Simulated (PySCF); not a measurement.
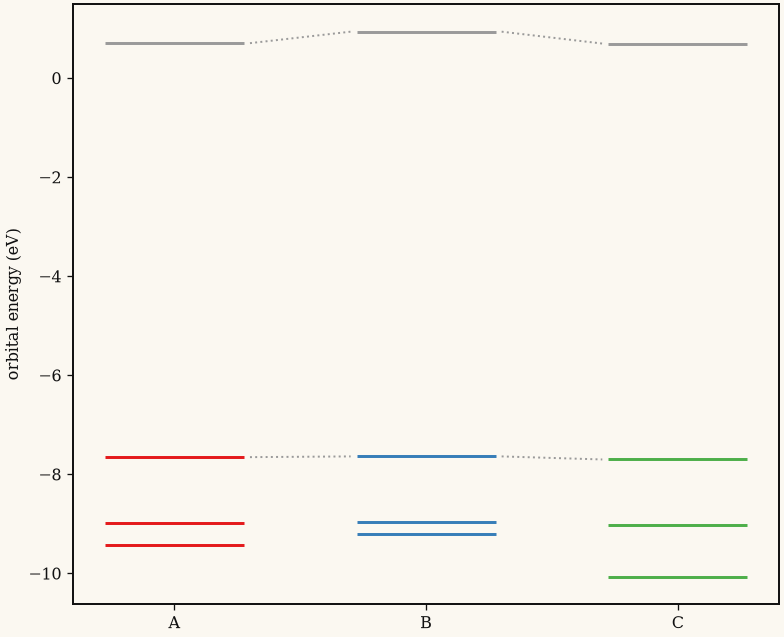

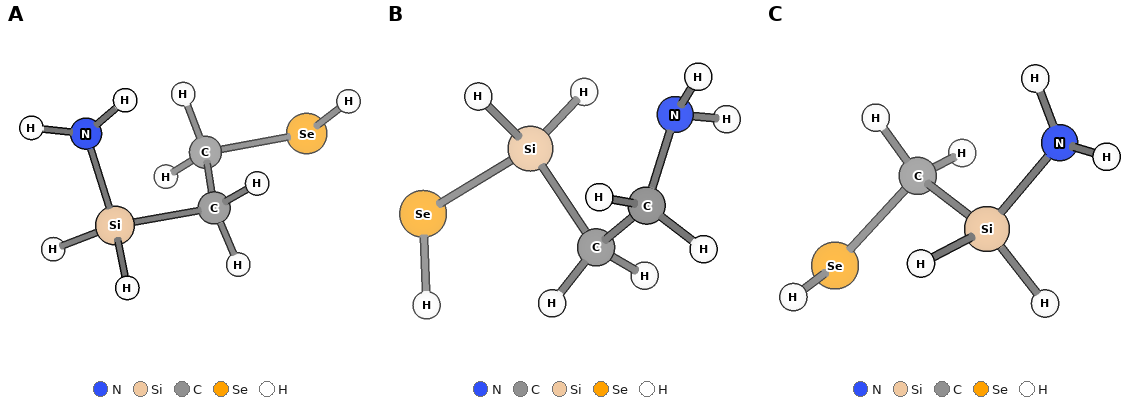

Related molecules: A is C₂H₉NSeSi, SMILES N[SiH2]CC[SeH]; B is C₂H₉NSeSi, SMILES NCC[SiH2][SeH]; C is CH₇NSeSi, SMILES N[SiH2]C[SeH]. Frontier orbital energies, CAM-B3LYP/def2-SVPD in PySCF 2.14.0, at a GFN2-xTB geometry (no frequency check); drawn are at most three filled levels and, in grey, the LUMO with any level within 0.03 eV of it; dotted lines join the HOMOs and the LUMOs.

**What does the change do to the frontier levels?**

From A to B the HOMO hardly moves and the LUMO rises by 0.23 eV, so the separation goes from 8.36 to 8.57 eV. From A to C the HOMO hardly moves and the LUMO hardly moves, so the separation goes from 8.36 to 8.40 eV.

Limits of at least one run: empty levels above zero depend strongly on the basis; one conformer of a flexible molecule; spin-orbit coupling is left out, and with Se it can shift these levels and split any degenerate set; the tight-binding geometry is rougher than a DFT one and adds to the error.

Cost: 3 timed runs behind this (TDDFT CAM-B3LYP/def2-SVPD; inputs of 11 to 14 atoms) took 38 to 82 s of wall time each, on one thread of Arm Neoverse N1. The hosts were shared with other jobs, which can slow a run.
